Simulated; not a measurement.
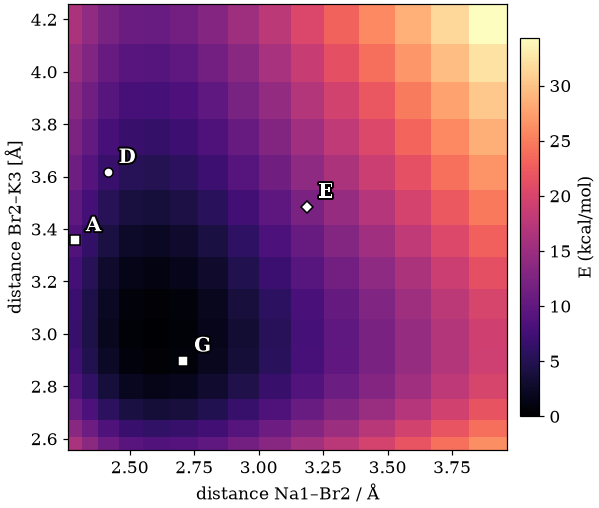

The system Na⁺ + BrK. The first coordinate is: distance Na1–Br2; the second: distance Br2–K3. Nothing is relaxed (the angle Na1–Br2–K3 is fixed at 180 degrees). Grid: 15 × 15 points. Points are written as (first, second). All energies are given in kcal/mol relative to the lowest grid point. The D4 coefficients can switch as the alkali atoms part, which puts small steps into the map. All numbers below come from an electronic-structure code, RKS PBE0-D4/def2-TZVPD.

Drawn: one coloured cell a grid point, lettered points.

### Is A the lowest point of the computed grid?

No. A lies 8.6 kcal/mol above the lowest grid point, which is at (2.602 Å, 3.004 Å).

### Rank the lettered points by energy, lowest first.

G (0.8 kcal/mol), D (6.6 kcal/mol), A (8.6 kcal/mol), E (12.2 kcal/mol).

Run time: the run behind this (3 atoms in its input) took 45 min (wall time) on one thread of Arm Neoverse N1. The host was shared, so the time is rough. The program was a development build.
